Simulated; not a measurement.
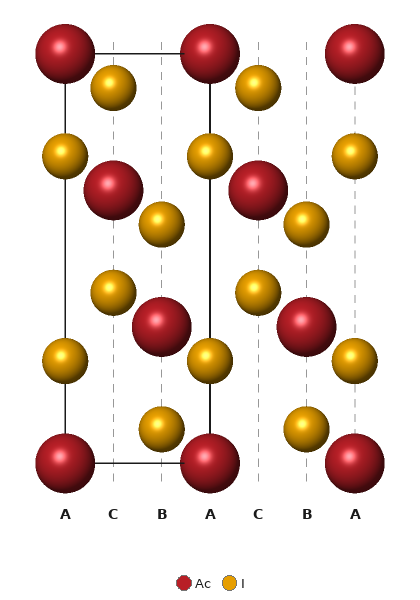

Projection along an edge of the hexagonal mesh, stacking direction [111] upwards. The dashed lines mark the three columns A (0, 0), B (1/3, 2/3) and C (2/3, 1/3). The box is the hexagonal cell of the face-centred cubic lattice. The sequence starts with the first layer at or above the cell's origin.

AcI₂ (space group Fm-3m, No. 225): the end point of a relaxation with DFT PBEsol, scalar-relativistic, plane waves, PAW; the starting structure was generated, so it need not be a known form of this composition.

> Read off the stacking sequence over one period.

Ac(A) – I(B) – I(A) – Ac(B) – I(C) – I(B) – Ac(C) – I(A) – I(C) (nine layers in 13.62 Å).

Heights of the layers:

| layer | atoms (column) | height (Å) | to next (Å) |
| --- | --- | --- | --- |
| 1 | Ac(A) | 0.00 | 1.13 |
| 2 | I(B) | 1.13 | 2.27 |
| 3 | I(A) | 3.40 | 1.13 |
| 4 | Ac(B) | 4.54 | 1.14 |
| 5 | I(C) | 5.67 | 2.27 |
| 6 | I(B) | 7.94 | 1.14 |
| 7 | Ac(C) | 9.08 | 1.13 |
| 8 | I(A) | 10.21 | 2.27 |
| 9 | I(C) | 12.48 | 1.13 |
